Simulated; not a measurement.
# CH$_{8}$NSi···H···H···F: what the fields show

```xyz
14

Si   -0.6658   -0.2836   -0.5700
H     0.8601   -1.2400   -0.0205
H    -1.0224   -1.6338   -1.0719
H    -1.9889    0.4400   -0.7506
C     0.5425    0.8372   -1.4409
H     0.2037    0.0181    1.6897
N    -0.7928   -0.0950    1.3135
H     1.3472   -0.7960    0.7036
F     1.6836   -0.1767    1.6537
H     0.0354    1.5088   -2.1358
H     1.2957    0.2490   -1.9681
H     1.0744    1.4363   -0.6964
H    -1.3990    0.6783    1.5680
H    -1.1739   -0.9424    1.7255
```

A transition-state structure; geometry: PBE0-D4/def2-TZVP.

Theory: RKS PBE0-D4/def2-TZVPP.

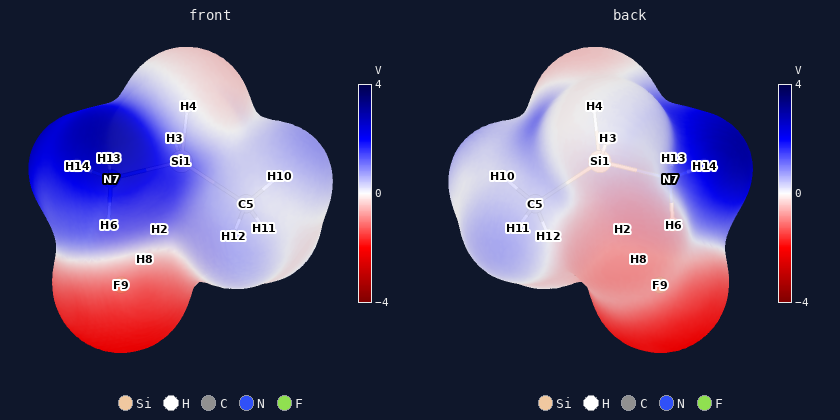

Figure 1. The electrostatic potential painted on the density surface at 0.002 e/bohr³, seen from the front and from behind; the colour scale runs from red (negative) to blue (positive).

> Where is the surface potential most negative and most positive?

The most negative region (about −2.0 V) lies over F9, the most positive (about +2.9 V) over H13 and H14.

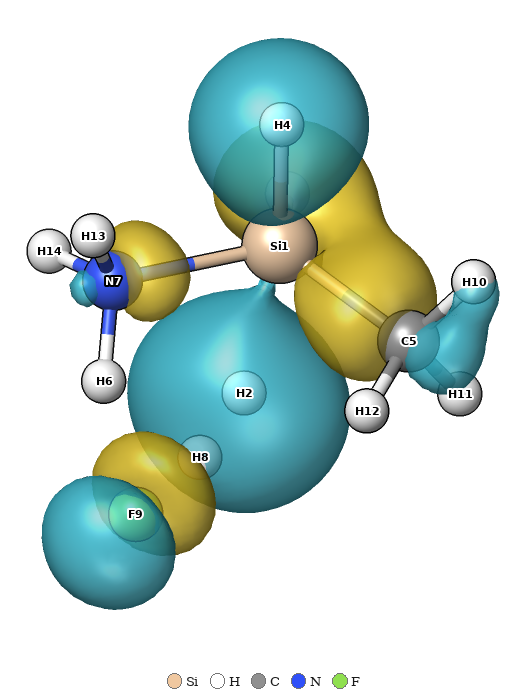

Figure 2. The HOMO at ±0.1 Å⁻³ᐟ² (yellow and cyan are the two phases), seen across its widest extent.

> Describe this orbital and give its energy.

By Hirshfeld shares it lies mainly on H2 (about 25 %), F9 (about 20 %), Si1 (about 15 %), H4 (about 10 %), H8 (about 10 %) and H3 (about 5 %). Its energy is −6.98 eV.

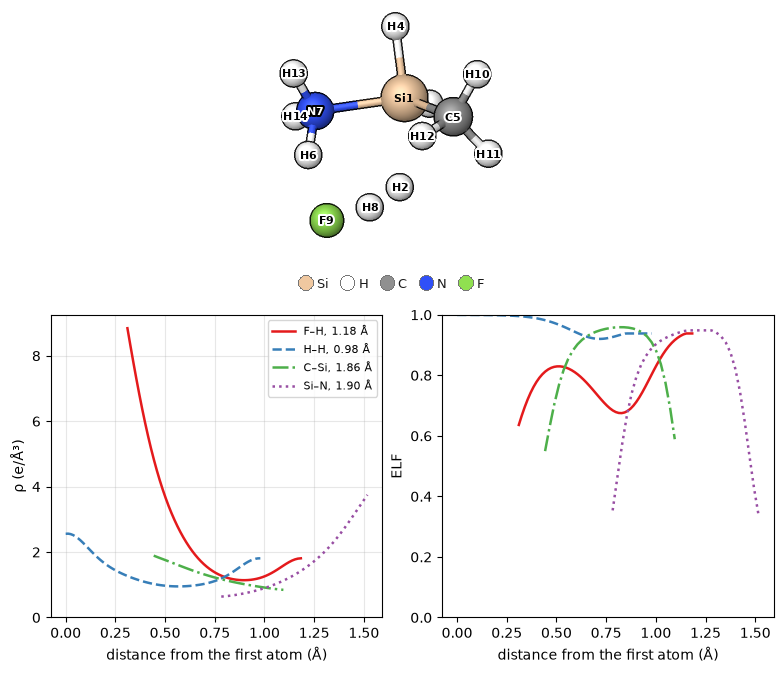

Figure 3. Electron density and ELF along straight lines between neighbouring atoms. The curves leave out the atomic cores. The structure is drawn too.

> What can be read from the curves?

F9···H8 (1.18 Å): the density falls to about 1.1 e/Å³ on the way; the ELF climbs to about 0.90 towards the hydrogen, as it does in any bond to H.
H2···H8 (0.98 Å): the density falls to about 0.95 e/Å³ on the way; the ELF is about 1 at the midpoint.
C–Si (1.86 Å): ρ is about 0.98 e/Å³ halfway; the ELF peaks at about 0.95 between the atoms, as expected for a shared electron pair.
Si–N (1.90 Å): the density is about 0.81 e/Å³ at the midpoint; the ELF peaks at about 0.95 between the atoms: a shared but strongly polarised pair.

The PBE0-D4/def2-TZVPP run behind this (14 atoms in its input) took 1.9 s of wall time on 8 threads of Arm Neoverse V2. Launch command: `dft run in.yaml --threads 8 --pin off --events-out ev --progress --plain --max-ram 19148MiB`. The host was shared, so the time is rough. The program was a development build.
